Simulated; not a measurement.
# Run report: C2H8OSi, molecular dynamics (part 2 of 2)

C2H8OSi, SMILES CO[SiH2]C; RKS BLYP/6-31G*. The geometry comes from this level: PBE0-D4/def2-TZVP.

Geometry of the input (Å):
```
C  0.0909  1.5995  -1.0107
O  0.7153  0.3403  -1.0463
Si 0.8131  -0.6473  0.2669
C  -0.8542  -1.2770  0.8134
H  0.3065  2.1180  -1.9468
H  0.4644  2.2144  -0.1822
H  -0.9972  1.5081  -0.9115
H  1.4431  0.0964  1.3985
H  1.6917  -1.7679  -0.1488
H  -1.5088  -0.4600  1.1272
H  -0.7373  -1.9538  1.6647
H  -1.3505  -1.8257  0.0095
```

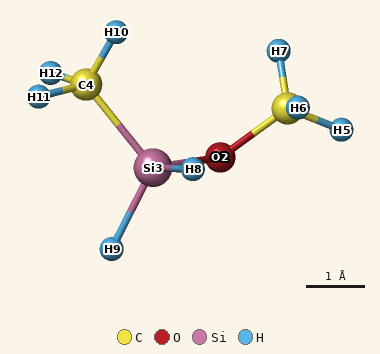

*The geometry at step 20 of the log (ball-and-stick view, seen at a tilt; atoms are numbered from 1 in the order of the input).*

**Trajectory as extended XYZ, continued**
```
12
Properties=species:S:1:pos:R:3:forces:R:3 step=9 time_fs=9.0 energy=-12126.83571 temperature=379.8
C     0.1208    1.6188   -0.9873    1.4046   0.6559  -1.0677
O     0.6656    0.3146   -1.0981    0.5857  -0.7129   0.3234
Si    0.7841   -0.6353    0.2776    1.8358   0.0278   0.1856
C    -0.7782   -1.2990    0.8016   -2.9304   0.5361  -0.8212
H     0.4874    2.1636   -1.8947   -0.2848   0.0758   0.5166
H     0.4732    2.1331   -0.0859    0.0339   0.2914   0.2224
H    -0.9437    1.5989   -1.0102   -1.4320   0.0321   0.0460
H     1.2860    0.0030    1.5628    0.1937   0.4467  -0.4461
H     1.7011   -1.7921    0.0730    0.2547   0.0913  -0.4768
H    -1.4189   -0.4296    1.1043    0.1219  -0.4055   0.0389
H    -0.5811   -1.8638    1.7053   -0.3521  -0.8600   0.2548
H    -1.3559   -1.7787   -0.0573    0.5690  -0.1788   1.2241
12
Properties=species:S:1:pos:R:3:forces:R:3 step=10 time_fs=10.0 energy=-12126.87873 temperature=410.7
C     0.1248    1.6245   -0.9870    1.0192   0.2694  -0.7821
O     0.6622    0.3088   -1.1037    0.4895  -0.4108   0.3599
Si    0.7851   -0.6348    0.2801    1.0735   0.3819  -0.2787
C    -0.7786   -1.2992    0.7996   -2.3600   0.2745  -0.2480
H     0.4927    2.1788   -1.8689   -0.0867   0.1938   0.1171
H     0.4666    2.1311   -0.0816    0.0910   0.2833   0.3497
H    -0.9462    1.6177   -1.0194   -1.1887  -0.0157   0.0469
H     1.2617   -0.0092    1.5328    0.4288   0.7837   0.1193
H     1.6812   -1.7525    0.0897    0.8103  -0.5895  -0.6279
H    -1.4012   -0.4346    1.1083   -0.1580  -0.1979   0.0969
H    -0.5855   -1.8828    1.6964   -0.2895  -0.6788   0.2343
H    -1.3385   -1.8005   -0.0225    0.1705  -0.2940   0.6127
12
Properties=species:S:1:pos:R:3:forces:R:3 step=11 time_fs=11.0 energy=-12126.84893 temperature=389.4
C     0.1296    1.6304   -0.9874    0.2446  -0.1070  -0.3355
O     0.6591    0.3027   -1.1091    0.3888  -0.0658   0.3751
Si    0.7865   -0.6341    0.2826    0.2995   0.6629  -0.7656
C    -0.7809   -1.2992    0.7974   -1.5481  -0.0292   0.6105
H     0.4972    2.1958   -1.8419    0.1357   0.3389  -0.3331
H     0.4609    2.1318   -0.0739    0.0935   0.1985   0.3565
H    -0.9600    1.6364   -1.0282   -0.5283  -0.0605   0.0632
H     1.2415   -0.0140    1.5039    0.6518   1.1179   0.7040
H     1.6691   -1.7186    0.1003    1.3278  -1.2215  -0.7471
H    -1.3849   -0.4416    1.1132   -0.4744   0.0592   0.1739
H    -0.5927   -1.9082    1.6897   -0.2330  -0.3636   0.0896
H    -1.3195   -1.8252    0.0182   -0.3579  -0.5298  -0.1915
12
Properties=species:S:1:pos:R:3:forces:R:3 step=12 time_fs=12.0 energy=-12126.77735 temperature=339.7
C     0.1346    1.6363   -0.9880   -0.5376  -0.3705   0.1228
O     0.6562    0.2965   -1.1143    0.2876   0.2954   0.3754
Si    0.7879   -0.6333    0.2848   -0.2269   0.7303  -1.1527
C    -0.7844   -1.2992    0.7958   -0.7636  -0.3331   1.4262
H     0.5030    2.2161   -1.8181    0.3125   0.4254  -0.6770
H     0.4561    2.1345   -0.0627    0.0515   0.0512   0.2428
H    -0.9789    1.6546   -1.0363    0.2223  -0.1090   0.0841
H     1.2276   -0.0080    1.4818    0.8003   1.3559   1.1318
H     1.6697   -1.6963    0.1037    1.6101  -1.5640  -0.7920
H    -1.3731   -0.4480    1.1198   -0.7492   0.2661   0.2338
H    -0.6022   -1.9372    1.6839   -0.1694   0.0060  -0.0712
H    -1.3040   -1.8550    0.0570   -0.8377  -0.7537  -0.9241
12
Properties=species:S:1:pos:R:3:forces:R:3 step=13 time_fs=13.0 energy=-12126.76202 temperature=330.2
C     0.1392    1.6418   -0.9885   -1.0439  -0.4360   0.4113
O     0.6535    0.2905   -1.1192    0.1903   0.6413   0.3700
Si    0.7893   -0.6322    0.2866   -0.2966   0.5340  -1.3067
C    -0.7885   -1.2995    0.7952   -0.3414  -0.7099   1.8220
H     0.5118    2.2405   -1.8007    0.3765   0.3575  -0.7699
H     0.4518    2.1376   -0.0493   -0.0079  -0.1210   0.0545
H    -0.9957    1.6717   -1.0437    0.8154  -0.1596   0.0965
H     1.2213    0.0109    1.4705    0.8175   1.3967   1.2291
H     1.6856   -1.6889    0.0996    1.5113  -1.4561  -0.7334
H    -1.3685   -0.4518    1.1286   -0.9018   0.3205   0.2355
H    -0.6132   -1.9662    1.6774   -0.0929   0.3448  -0.1625
H    -1.2964   -1.8920    0.0871   -1.0265  -0.7121  -1.2464
12
Properties=species:S:1:pos:R:3:forces:R:3 step=14 time_fs=14.0 energy=-12126.83900 temperature=386.0
C     0.1430    1.6470   -0.9887   -1.1859  -0.2987   0.4454
O     0.6509    0.2849   -1.1239    0.1012   0.9428   0.3678
Si    0.7906   -0.6309    0.2880    0.0733   0.1908  -1.1869
C    -0.7929   -1.3003    0.7961   -0.4137  -1.2015   1.6918
H     0.5241    2.2683   -1.7908    0.3104   0.1073  -0.5877
H     0.4474    2.1396   -0.0353   -0.0561  -0.2749  -0.1434
H    -1.0047    1.6873   -1.0501    1.1487  -0.2073   0.0931
H     1.2229    0.0433    1.4709    0.6928   1.1993   0.9549
H     1.7161   -1.6956    0.0885    1.0663  -0.9644  -0.5795
H    -1.3726   -0.4526    1.1396   -0.8889   0.1779   0.1565
H    -0.6252   -1.9918    1.6693   -0.0087   0.5929  -0.1512
H    -1.2986   -1.9359    0.1052   -0.8393  -0.2641  -1.0608
12
Properties=species:S:1:pos:R:3:forces:R:3 step=15 time_fs=15.0 energy=-12126.93142 temperature=454.0
C     0.1458    1.6520   -0.9885   -1.0062  -0.0558   0.2855
O     0.6483    0.2799   -1.1284    0.0242   1.1807   0.3751
Si    0.7920   -0.6295    0.2889    0.6589  -0.1166  -0.8856
C    -0.7976   -1.3021    0.7984   -0.7994  -1.6640   1.2648
H     0.5395    2.2972   -1.7864    0.1600  -0.2505  -0.2448
H     0.4425    2.1389   -0.0227   -0.0747  -0.3780  -0.2936
H    -1.0027    1.7009   -1.0557    1.1985  -0.2462   0.0703
H     1.2310    0.0871    1.4805    0.4722   0.8176   0.4396
H     1.7568   -1.7114    0.0718    0.4583  -0.3198  -0.3723
H    -1.3851   -0.4516    1.1522   -0.7281  -0.1136   0.0104
H    -0.6373   -2.0119    1.6598    0.0740   0.7195  -0.0423
H    -1.3089   -1.9823    0.1132   -0.4378   0.4268  -0.6071
12
Properties=species:S:1:pos:R:3:forces:R:3 step=16 time_fs=16.0 energy=-12126.95801 temperature=475.3
C     0.1478    1.6570   -0.9881   -0.5763   0.1544   0.0539
O     0.6458    0.2756   -1.1326   -0.0380   1.3477   0.3940
Si    0.7935   -0.6282    0.2896    1.2133  -0.2842  -0.5501
C    -0.8030   -1.3053    0.8017   -1.2214  -1.9123   0.8005
H     0.5564    2.3237   -1.7844   -0.0038  -0.5969   0.1033
H     0.4368    2.1346   -0.0129   -0.0574  -0.4131  -0.3588
H    -0.9892    1.7121   -1.0606    0.9594  -0.2694   0.0257
H     1.2437    0.1388    1.4943    0.2248   0.3598  -0.1219
H     1.8019   -1.7303    0.0515   -0.1286   0.2674  -0.1585
H    -1.4047   -0.4518    1.1648   -0.4838  -0.4441  -0.1607
H    -0.6486   -2.0250    1.6498    0.1483   0.7164   0.1456
H    -1.3234   -2.0247    0.1154   -0.0365   1.0744  -0.1728
12
Properties=species:S:1:pos:R:3:forces:R:3 step=17 time_fs=17.0 energy=-12126.91272 temperature=443.4
C     0.1493    1.6620   -0.9877    0.0468   0.2277  -0.1553
O     0.6433    0.2721   -1.1367   -0.0843   1.4465   0.4227
Si    0.7955   -0.6270    0.2901    1.5944  -0.3104  -0.2853
C    -0.8094   -1.3099    0.8057   -1.5026  -1.8924   0.4060
H     0.5733    2.3444   -1.7814   -0.1269  -0.8404   0.3493
H     0.4306    2.1263   -0.0065   -0.0082  -0.3777  -0.3226
H    -0.9665    1.7208   -1.0652    0.4387  -0.2694  -0.0416
H     1.2586    0.1940    1.5070    0.0034  -0.0788  -0.5899
H     1.8458   -1.7467    0.0297   -0.5963   0.6996   0.0317
H    -1.4289   -0.4562    1.1760   -0.2297  -0.7054  -0.3105
H    -0.6586   -2.0313    1.6413    0.2112   0.5961   0.3857
H    -1.3382   -2.0568    0.1159    0.2537   1.5045   0.1098
12
Properties=species:S:1:pos:R:3:forces:R:3 step=18 time_fs=18.0 energy=-12126.84099 temperature=391.2
C     0.1509    1.6673   -0.9874    0.7748   0.1192  -0.2932
O     0.6407    0.2694   -1.1404   -0.1138   1.4861   0.4568
Si    0.7980   -0.6259    0.2904    1.7660  -0.2382  -0.1259
C    -0.8170   -1.3161    0.8099   -1.5717  -1.6650   0.1053
H     0.5890    2.3572   -1.7751   -0.1805  -0.9370   0.4472
H     0.4243    2.1145   -0.0032    0.0610  -0.2817  -0.1904
H    -0.9396    1.7270   -1.0703   -0.2922  -0.2424  -0.1271
H     1.2735    0.2484    1.5140   -0.1678  -0.4459  -0.9109
H     1.8841   -1.7564    0.0082   -0.9218   0.9665   0.1866
H    -1.4553   -0.4674    1.1842   -0.0224  -0.8295  -0.4062
H    -0.6665   -2.0318    1.6364    0.2589   0.3971   0.6334
H    -1.3507   -2.0745    0.1175    0.4095   1.6708   0.2244
12
Properties=species:S:1:pos:R:3:forces:R:3 step=19 time_fs=19.0 energy=-12126.79586 temperature=358.7
C     0.1531    1.6726   -0.9873    1.3990  -0.1655  -0.3358
O     0.6380    0.2677   -1.1440   -0.1257   1.4781   0.4914
Si    0.8011   -0.6249    0.2908    1.7466  -0.1091  -0.0625
C    -0.8258   -1.3237    0.8143   -1.4000  -1.3259  -0.0597
H     0.6030    2.3610   -1.7644   -0.1519  -0.8744   0.3859
H     0.4186    2.0999   -0.0017    0.1320  -0.1466   0.0070
H    -0.9155    1.7308   -1.0765   -1.0195  -0.1938  -0.2124
H     1.2868    0.2987    1.5123   -0.2846  -0.7257  -1.0871
H     1.9135   -1.7568   -0.0115   -1.1168   1.0917   0.3045
H    -1.4819   -0.4865    1.1885    0.1039  -0.7884  -0.4306
H    -0.6720   -2.0286    1.6376    0.2826   0.1853   0.8178
H    -1.3592   -2.0762    0.1212    0.4344   1.5741   0.1817
12
Properties=species:S:1:pos:R:3:forces:R:3 step=20 time_fs=20.0 energy=-12126.81309 temperature=372.4
C     0.1564    1.6778   -0.9875    1.6015  -0.5854  -0.2678
O     0.6353    0.2668   -1.1472   -0.1201   1.4343   0.5220
Si    0.8049   -0.6239    0.2911    1.5667   0.0536  -0.0714
C    -0.8358   -1.3323    0.8186   -0.9662  -0.9513  -0.0084
H     0.6155    2.3564   -1.7501   -0.0376  -0.6583   0.1735
H     0.4142    2.0839   -0.0001    0.1826  -0.0024   0.2114
H    -0.9011    1.7327   -1.0848   -1.4068  -0.1370  -0.2637
H     1.2974    0.3420    1.5002   -0.3515  -0.9196  -1.1400
H     1.9323   -1.7468   -0.0284   -1.1972   1.0994   0.3869
H    -1.5076   -0.5132    1.1886    0.1332  -0.5832  -0.3787
H    -0.6747   -2.0236    1.6467    0.2678   0.0334   0.8570
H    -1.3635   -2.0629    0.1267    0.3276   1.2166  -0.0208
12
Properties=species:S:1:pos:R:3:forces:R:3 step=21 time_fs=21.0 energy=-12126.88639 temperature=427.1
C     0.1610    1.6826   -0.9879    1.1912  -1.0768  -0.0829
O     0.6324    0.2668   -1.1501   -0.1005   1.3653   0.5459
Si    0.8091   -0.6229    0.2914    1.2466   0.2424  -0.1314
C    -0.8466   -1.3417    0.8229   -0.2728  -0.5743   0.3219
H     0.6277    2.3455   -1.7341    0.1477  -0.3203  -0.1547
H     0.4115    2.0679    0.0034    0.1936   0.1194   0.3483
H    -0.9002    1.7334   -1.0957   -1.2272  -0.0806  -0.2502
H     1.3047    0.3765    1.4771   -0.3732  -1.0311  -1.0885
H     1.9396   -1.7262   -0.0415   -1.1688   1.0005   0.4333
H    -1.5320   -0.5455    1.1852    0.0686  -0.2415  -0.2574
H    -0.6749   -2.0183    1.6639    0.2012  -0.0201   0.7015
H    -1.3648   -2.0379    0.1319    0.0935   0.6171  -0.3859
12
Properties=species:S:1:pos:R:3:forces:R:3 step=22 time_fs=22.0 energy=-12126.96483 temperature=486.5
C     0.1666    1.6865   -0.9884    0.3434  -1.5478   0.1885
O     0.6296    0.2677   -1.1526   -0.0740   1.2793   0.5625
Si    0.8138   -0.6218    0.2916    0.7879   0.4598  -0.2289
C    -0.8576   -1.3516    0.8275    0.5858  -0.2157   0.8754
H     0.6413    2.3316   -1.7195    0.3529   0.0597  -0.5087
H     0.4106    2.0530    0.0104    0.1568   0.1981   0.3559
H    -0.9110    1.7332   -1.1089   -0.5904  -0.0215  -0.1730
H     1.3083    0.4012    1.4436   -0.3516  -1.0574  -0.9412
H     1.9357   -1.6961   -0.0505   -1.0225   0.7901   0.4384
H    -1.5557   -0.5801    1.1793   -0.0587   0.1724  -0.0910
H    -0.6732   -2.0131    1.6879    0.0831   0.0037   0.3747
H    -1.3651   -2.0070    0.1335   -0.2127  -0.1207  -0.8526
12
Properties=species:S:1:pos:R:3:forces:R:3 step=23 time_fs=23.0 energy=-12127.00764 temperature=521.0
C     0.1724    1.6892   -0.9887   -0.5195  -1.8708   0.4402
O     0.6266    0.2693   -1.1549   -0.0495   1.1788   0.5730
Si    0.8188   -0.6205    0.2917    0.1761   0.7100  -0.3573
C    -0.8681   -1.3616    0.8328    1.3602   0.0488   1.4049
H     0.6583    2.3181   -1.7098    0.4834   0.3506  -0.7401
H     0.4113    2.0400    0.0207    0.0813   0.2325   0.2216
H    -0.9275    1.7329   -1.1238    0.1736   0.0436  -0.0644
H     1.3086    0.4158    1.4011   -0.2842  -0.9859  -0.6964
H     1.9221   -1.6583   -0.0554   -0.7370   0.4518   0.3923
H    -1.5801   -0.6132    1.1725   -0.1795   0.5538   0.0737
H    -0.6706   -2.0079    1.7155   -0.0671   0.0433  -0.0319
H    -1.3675   -1.9772    0.1270   -0.4377  -0.7565  -1.2156
12
Properties=species:S:1:pos:R:3:forces:R:3 step=24 time_fs=24.0 energy=-12127.01844 temperature=530.3
C     0.1779    1.6903   -0.9887   -1.0476  -1.9344   0.5255
O     0.6237    0.2716   -1.1568   -0.0327   1.0604   0.5790
Si    0.8238   -0.6190    0.2918   -0.6066   0.9847  -0.5158
C    -0.8776   -1.3716    0.8392    1.7339   0.1313   1.5684
H     0.6800    2.3081   -1.7072    0.4448   0.4352  -0.7143
H     0.4127    2.0292    0.0331   -0.0101   0.2379  -0.0084
H    -0.9424    1.7330   -1.1394    0.7914   0.1086   0.0399
H     1.3062    0.4210    1.3519   -0.1656  -0.7966  -0.3471
H     1.9013   -1.6162   -0.0564   -0.2932  -0.0271   0.2845
H    -1.6062   -0.6409    1.1664   -0.2025   0.7855   0.1807
H    -0.6687   -2.0023    1.7428   -0.2172   0.0421  -0.4059
H    -1.3740   -1.9546    0.1087   -0.3946  -1.0277  -1.1864
12
Properties=species:S:1:pos:R:3:forces:R:3 step=25 time_fs=25.0 energy=-12126.99456 temperature=511.1
C     0.1825    1.6899   -0.9882   -1.1296  -1.7337   0.3823
O     0.6207    0.2745   -1.1583   -0.0249   0.9168   0.5822
Si    0.8287   -0.6172    0.2916   -1.5442   1.2424  -0.7103
C    -0.8856   -1.3815    0.8469    1.5868   0.0933   1.2213
H     0.7059    2.3022   -1.7115    0.2218   0.3056  -0.4235
H     0.4140    2.0206    0.0455   -0.0931   0.2332  -0.2562
H    -0.9496    1.7341   -1.1545    1.1434   0.1635   0.1176
H     1.3022    0.4186    1.2993    0.0072  -0.4726   0.1071
H     1.8778   -1.5743   -0.0548    0.2926  -0.6248   0.1159
H    -1.6343   -0.6612    1.1620   -0.0661   0.8009   0.1957
H    -0.6689   -1.9963    1.7663   -0.3362  -0.0269  -0.6609
H    -1.3844   -1.9418    0.0791   -0.0577  -0.8977  -0.6712
12
Properties=species:S:1:pos:R:3:forces:R:3 step=26 time_fs=26.0 energy=-12126.90793 temperature=445.5
C     0.1862    1.6881   -0.9875   -0.8441  -1.3760   0.0858
O     0.6177    0.2781   -1.1595   -0.0228   0.7403   0.5834
Si    0.8330   -0.6149    0.2913   -2.5279   1.3904  -0.9499
C    -0.8924   -1.3914    0.8556    1.1007   0.1198   0.5353
H     0.7340    2.2992   -1.7197   -0.1013   0.0672   0.0008
H     0.4145    2.0143    0.0555   -0.1498   0.2313  -0.4494
H    -0.9460    1.7368   -1.1686    1.2043   0.2026   0.1562
H     1.2983    0.4116    1.2476    0.2260  -0.0249   0.6387
H     1.8570   -1.5384   -0.0520    0.9175  -1.2416  -0.0814
H    -1.6630   -0.6738    1.1595    0.2099   0.6285   0.1306
H    -0.6723   -1.9906    1.7834   -0.4046  -0.1636  -0.7537
H    -1.3953   -1.9376    0.0431    0.3923  -0.5741   0.1036
12
Properties=species:S:1:pos:R:3:forces:R:3 step=27 time_fs=27.0 energy=-12126.77284 temperature=345.9
C     0.1892    1.6852   -0.9867   -0.3229  -0.9880  -0.2343
O     0.6146    0.2820   -1.1603   -0.0210   0.5256   0.5844
Si    0.8365   -0.6122    0.2905   -3.3222   1.3102  -1.2290
C    -0.8984   -1.4011    0.8647    0.5584   0.3138  -0.2321
H     0.7611    2.2969   -1.7280   -0.4070  -0.1552   0.3956
H     0.4135    2.0102    0.0612   -0.1725   0.2373  -0.5417
H    -0.9308    1.7414   -1.1812    0.9771   0.2267   0.1463
H     1.2965    0.4044    1.2020    0.4576   0.4721   1.1672
H     1.8450   -1.5143   -0.0500    1.3741  -1.6876  -0.2361
H    -1.6898   -0.6804    1.1582    0.5347   0.3665   0.0310
H    -0.6796   -1.9864    1.7934   -0.4151  -0.3523  -0.6803
H    -1.4025   -1.9389    0.0079    0.7587  -0.2691   0.8290
12
Properties=species:S:1:pos:R:3:forces:R:3 step=28 time_fs=28.0 energy=-12126.66602 temperature=267.3
C     0.1920    1.6815   -0.9860    0.3277  -0.6485  -0.4815
O     0.6116    0.2863   -1.1608   -0.0142   0.2716   0.5875
Si    0.8388   -0.6089    0.2894   -3.6537   0.9614  -1.4894
C    -0.9039   -1.4107    0.8736    0.1548   0.6366  -0.9212
H     0.7844    2.2930   -1.7325   -0.6112  -0.2872   0.6555
H     0.4108    2.0084    0.0616   -0.1611   0.2504  -0.5153
H    -0.9062    1.7482   -1.1924    0.4817   0.2412   0.0809
H     1.2991    0.4017    1.1676    0.6378   0.8659   1.5572
H     1.8461   -1.5063   -0.0503    1.4484  -1.7719  -0.2715
H    -1.7114   -0.6835    1.1573    0.8064   0.1173  -0.0573
H    -0.6909   -1.9855    1.7968   -0.3722  -0.5642  -0.4727
H    -1.4024   -1.9428   -0.0193    0.9555  -0.0726   1.3278
12
Properties=species:S:1:pos:R:3:forces:R:3 step=29 time_fs=29.0 energy=-12126.65328 temperature=257.8
C     0.1950    1.6773   -0.9858    0.9935  -0.3877  -0.6135
O     0.6086    0.2908   -1.1610    0.0012  -0.0158   0.5948
Si    0.8398   -0.6054    0.2878   -3.4090   0.4738  -1.6118
C    -0.9092   -1.4197    0.8818   -0.0186   0.9861  -1.4363
H     0.8018    2.2864   -1.7308   -0.6750  -0.3044   0.7397
H     0.4067    2.0089    0.0572   -0.1222   0.2666  -0.3776
H    -0.8770    1.7573   -1.2028   -0.2021   0.2520  -0.0337
H     1.3078    0.4073    1.1480    0.6926   0.9866   1.6751
H     1.8611   -1.5153   -0.0532    1.0973  -1.4568  -0.1716
H    -1.7254   -0.6854    1.1558    0.9563  -0.0527  -0.1077
H    -0.7058   -1.9901    1.7958   -0.2919  -0.7529  -0.2030
H    -1.3931   -1.9474   -0.0338    0.9778   0.0051   1.5457
12
Properties=species:S:1:pos:R:3:forces:R:3 step=30 time_fs=30.0 energy=-12126.72968 temperature=314.7
C     0.1989    1.6727   -0.9860    1.4727  -0.2049  -0.6307
O     0.6055    0.2952   -1.1608    0.0269  -0.3229   0.6062
Si    0.8397   -0.6017    0.2856   -2.7268   0.0578  -1.4957
C    -0.9146   -1.4279    0.8889    0.0791   1.2622  -1.6673
H     0.8128    2.2769   -1.7219   -0.5864  -0.2066   0.6426
H     0.4013    2.0120    0.0491   -0.0679   0.2781  -0.1599
H    -0.8497    1.7689   -1.2136   -0.8727   0.2562  -0.1613
H     1.3232    0.4223    1.1444    0.5887   0.7713   1.4835
H     1.8866   -1.5383   -0.0577    0.4900  -0.8924   0.0033
H    -1.7302   -0.6879    1.1532    0.9538  -0.1132  -0.1121
H    -0.7234   -2.0019    1.7927   -0.1990  -0.8542   0.0236
H    -1.3745   -1.9519   -0.0335    0.8416  -0.0314   1.4677
```

**Summary**

```json
{"quantity": "outcome", "value": "finished"}
{"quantity": "mean temperature over the second half", "value": "413 K"}
{"quantity": "trajectory", "value": "30 steps, 30 fs"}
{"quantity": "ensemble", "value": "nvt_nose_hoover"}
{"quantity": "temperature in the input", "value": "700 K"}
{"quantity": "time step", "value": "1 fs"}
{"quantity": "potential energy (last step)", "value": "−12126.7300 eV"}
{"quantity": "SCF solution under orbital rotations (last step)", "value": "stable"}
{"quantity": "largest force (length of the vector) (last step)", "value": "3.111 eV/Å"}
{"quantity": "dipole moment (last step)", "value": "1.47 D"}
{"quantity": "hardware", "value": "4 threads of Arm Neoverse V2, 23 GiB of memory available, shared host"}
{"quantity": "wall time", "value": "24 s (CPU time 87 s)"}
{"quantity": "peak memory", "value": "0.46 GiB"}
```

So short a trajectory is not equilibrated. The mean temperature stays far from the 700 K of the thermostat over the second half: the run isn't equilibrated.
